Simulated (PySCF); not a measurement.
# Geometry relaxation, with input and output: C₅H₅F

C₅H₅F, computed with PBE0-D3(BJ)/def2-SVP geometry optimisation, gas phase (PySCF 2.14.0).

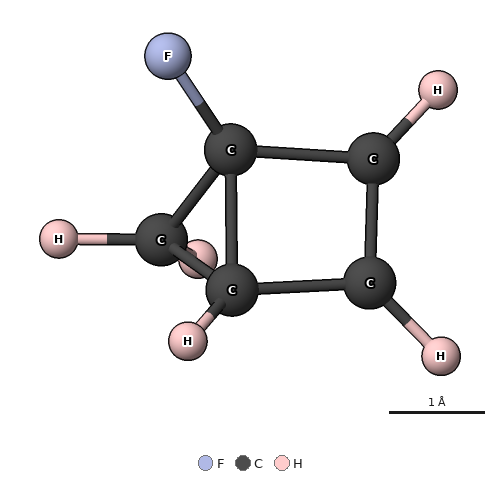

Fig. 1: The starting structure (ball-and-stick view, seen at a tilt).

### Input file
```
{"job": {"xc": "PBE0", "basis": "def2-SVP", "d3": "d3bj", "grid": 1, "shake": 0.01, "kind": "geom"}, "charge": 0, "multiplicity": 1}
F      0.848830     1.793270    -0.933390
C      0.275260     0.785300    -0.253520
C     -1.188220     0.667670     0.163690
C     -1.163380    -0.632250    -0.098830
C      0.236980    -0.682650    -0.601640
C      1.112260    -0.171350     0.537260
H     -1.829100     1.377620     0.614600
H     -1.893510    -1.414510     0.056890
H      0.615780    -1.199620    -1.426050
H      2.176440    -0.148220     0.351580
H      0.846770    -0.401080     1.573750
```

The first line tells a small driver script what to run in PySCF; the rest is the geometry in Å.

Command:
```bash
OMP_NUM_THREADS=1 python <driver script> task.json out
```

### Output
```
step   0  E = -292.72303398  max force = 0.032557
step   1  E = -292.72847433  max force = 0.006538
step   2  E = -292.72864099  max force = 0.001520
step   3  E = -292.72865908  max force = 0.001415
step   4  E = -292.72867091  max force = 0.001425
step   5  E = -292.72868500  max force = 0.000508
step   6  E = -292.72868759  max force = 0.000230
optimisation converged
```

### Trajectory as extended XYZ (Å, eV, eV/Å), 7 frames, from step=0 to step=6
```
11
Properties=species:S:1:pos:R:3:forces:R:3 step=0 energy=-7965.39948
F     0.8488    1.7933   -0.9334   -0.2275  -0.0554   0.0096
C     0.2753    0.7853   -0.2535    0.3138  -0.2318  -0.0568
C    -1.1882    0.6677    0.1637    1.3849   0.4165  -0.7352
C    -1.1634   -0.6322   -0.0988   -1.1886  -0.7744  -0.4016
C     0.2370   -0.6826   -0.6016   -0.0991   1.1832   1.6742
C     1.1123   -0.1714    0.5373   -0.2343  -0.0598   0.3428
H    -1.8291    1.3776    0.6146   -0.9462   0.6808   0.6800
H    -1.8935   -1.4145    0.0569   -0.2053  -0.3977   0.2544
H     0.6158   -1.1996   -1.4261    0.6998  -0.8084  -1.5690
H     2.1764   -0.1482    0.3516    0.5546   0.1182  -0.2341
H     0.8468   -0.4011    1.5737   -0.0522  -0.0712   0.0357
11
Properties=species:S:1:pos:R:3:forces:R:3 step=1 energy=-7965.54751
F     0.7612    1.6217   -0.9690    0.0906   0.0080  -0.0235
C     0.2282    0.6286   -0.2422   -0.1340   0.0097   0.0074
C    -1.2336    0.5355    0.1396   -0.1436   0.1989   0.0040
C    -1.2573   -0.7857   -0.1022    0.1422  -0.0708   0.0673
C     0.1958   -0.8367   -0.5464    0.0956  -0.2697  -0.3362
C     1.0749   -0.3000    0.5772    0.0623   0.0045   0.0188
H    -1.9219    1.2429    0.6191    0.1106  -0.1253  -0.0395
H    -1.9573   -1.5846    0.1514   -0.0670   0.0009   0.0022
H     0.6085   -1.3596   -1.4240   -0.1153   0.2420   0.2497
H     2.1476   -0.2521    0.3504   -0.0453  -0.0048  -0.0016
H     0.8235   -0.5183    1.6195    0.0039   0.0065   0.0515
11
Properties=species:S:1:pos:R:3:forces:R:3 step=2 energy=-7965.55205
F     0.7721    1.6185   -0.9683    0.0330  -0.0003  -0.0050
C     0.2266    0.6286   -0.2446   -0.0782  -0.0083   0.0039
C    -1.2357    0.5360    0.1360    0.0027   0.0400  -0.0449
C    -1.2519   -0.7879   -0.0966   -0.0053  -0.0413  -0.0288
C     0.1964   -0.8367   -0.5530   -0.0075  -0.0558   0.0387
C     1.0705   -0.3017    0.5771    0.0639   0.0024  -0.0022
H    -1.9212    1.2376    0.6180    0.0122  -0.0228   0.0207
H    -1.9547   -1.5850    0.1602   -0.0135   0.0155   0.0014
H     0.6077   -1.3450   -1.4285   -0.0150   0.0644   0.0220
H     2.1423   -0.2522    0.3525    0.0067   0.0038   0.0031
H     0.8176   -0.5204    1.6204    0.0010   0.0024  -0.0088
11
Properties=species:S:1:pos:R:3:forces:R:3 step=3 energy=-7965.55254
F     0.7778    1.6157   -0.9668   -0.0186  -0.0045  -0.0119
C     0.2258    0.6286   -0.2431   -0.0219  -0.0525   0.0397
C    -1.2366    0.5333    0.1343   -0.0155   0.0297  -0.0338
C    -1.2558   -0.7907   -0.1004    0.0531   0.0385   0.0045
C     0.1949   -0.8369   -0.5492    0.0131  -0.0323   0.0524
C     1.0732   -0.3006    0.5779   -0.0248  -0.0031   0.0026
H    -1.9208    1.2313    0.6205   -0.0262   0.0199   0.0276
H    -1.9634   -1.5849    0.1529    0.0082   0.0135   0.0024
H     0.6065   -1.3367   -1.4254    0.0327  -0.0078  -0.0727
H     2.1442   -0.2490    0.3503    0.0016  -0.0012  -0.0032
H     0.8238   -0.5183    1.6223   -0.0017  -0.0001  -0.0074
11
Properties=species:S:1:pos:R:3:forces:R:3 step=4 energy=-7965.55286
F     0.7739    1.6132   -0.9654    0.0032   0.0005  -0.0180
C     0.2231    0.6253   -0.2415    0.0610   0.0372   0.0443
C    -1.2395    0.5355    0.1339    0.0704  -0.0578  -0.0490
C    -1.2533   -0.7885   -0.1026   -0.0440  -0.0240   0.0216
C     0.1977   -0.8399   -0.5490   -0.0530   0.0514   0.0644
C     1.0739   -0.3025    0.5788   -0.0389   0.0227  -0.0047
H    -1.9238    1.2311    0.6237   -0.0151   0.0109   0.0117
H    -1.9630   -1.5809    0.1495    0.0018  -0.0115   0.0045
H     0.6107   -1.3327   -1.4281    0.0221  -0.0223  -0.0733
H     2.1448   -0.2477    0.3511   -0.0036   0.0008  -0.0013
H     0.8252   -0.5212    1.6229   -0.0038  -0.0079  -0.0002
11
Properties=species:S:1:pos:R:3:forces:R:3 step=5 energy=-7965.55325
F     0.7752    1.6148   -0.9647    0.0047  -0.0023  -0.0051
C     0.2245    0.6270   -0.2407    0.0007   0.0138   0.0084
C    -1.2382    0.5345    0.1326    0.0057  -0.0045   0.0005
C    -1.2529   -0.7899   -0.1008   -0.0162   0.0014  -0.0183
C     0.1972   -0.8378   -0.5504    0.0032  -0.0137   0.0261
C     1.0723   -0.3025    0.5792    0.0042   0.0046  -0.0131
H    -1.9235    1.2306    0.6222   -0.0004  -0.0032   0.0033
H    -1.9607   -1.5834    0.1532    0.0028  -0.0036   0.0027
H     0.6105   -1.3298   -1.4325   -0.0024   0.0096  -0.0078
H     2.1435   -0.2481    0.3528    0.0005  -0.0008   0.0027
H     0.8219   -0.5236    1.6224   -0.0029  -0.0014   0.0004
11
Properties=species:S:1:pos:R:3:forces:R:3 step=6 energy=-7965.55332
F     0.7758    1.6149   -0.9638   -0.0023  -0.0015  -0.0011
C     0.2244    0.6275   -0.2395    0.0028   0.0033   0.0076
C    -1.2384    0.5337    0.1330   -0.0034   0.0015   0.0001
C    -1.2533   -0.7903   -0.1026   -0.0024   0.0059  -0.0076
C     0.1975   -0.8373   -0.5503    0.0048  -0.0118   0.0069
C     1.0722   -0.3024    0.5796    0.0002   0.0007  -0.0069
H    -1.9240    1.2284    0.6242   -0.0004  -0.0014   0.0007
H    -1.9609   -1.5843    0.1504    0.0028  -0.0017   0.0016
H     0.6111   -1.3264   -1.4339   -0.0015   0.0071  -0.0030
H     2.1435   -0.2475    0.3535    0.0010  -0.0012   0.0024
H     0.8216   -0.5245    1.6226   -0.0015  -0.0008  -0.0008
```

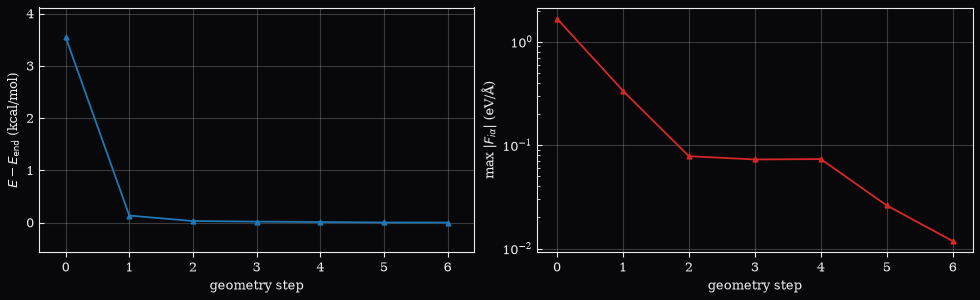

Fig. 2: Progress of the relaxation, step by step (steps are counted from 0).

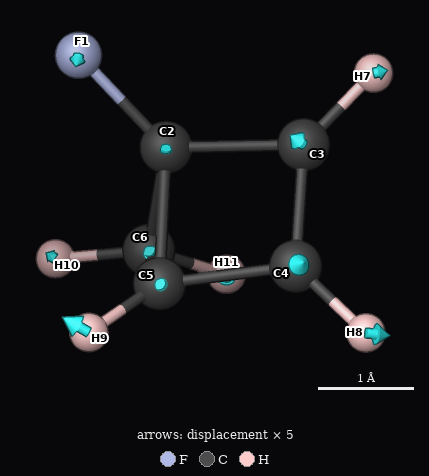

Fig. 3: The starting structure with the displacements as teal arrows, magnified 5 times (ball-and-stick view, seen at a tilt). The two geometries are laid on each other by the best rigid fit. After 6 geometry steps the energy has fallen by 3.55 kcal/mol. Largest force component: 1.7 eV/Å at the start, 0.012 eV/Å at the end. H9 moves most after the best rigid fit: 0.068 Å. Largest moves by element: H 0.068 Å, C 0.057 Å, F 0.030 Å. Among the contacts that change: C5–H9 1.044 → 1.091 Å, C3–H7 1.057 → 1.093 Å, C4–C5 1.489 → 1.519 Å, C3–C4 1.326 → 1.345 Å. Among the angles that change: C4–C3–H7 138.9° → 134.2°, C2–C5–H9 130.9° → 126.8°, C3–C4–C5 96.8° → 94.1°. (Atoms are counted from 1 in the order of the input.)

### Summary

```json
{"quantity": "outcome", "value": "converged"}
{"quantity": "total energy", "value": "−292.728688 hartree"}
{"quantity": "dipole moment", "value": "1.52 D"}
{"quantity": "point group", "value": "C1"}
{"quantity": "hardware", "value": "1 CPU thread, shared host"}
{"quantity": "wall time", "value": "50 s"}
{"quantity": "peak memory", "value": "0.46 GiB"}
```

Hardware: one thread of Intel Xeon Platinum 8259CL. The machine was shared with other jobs.
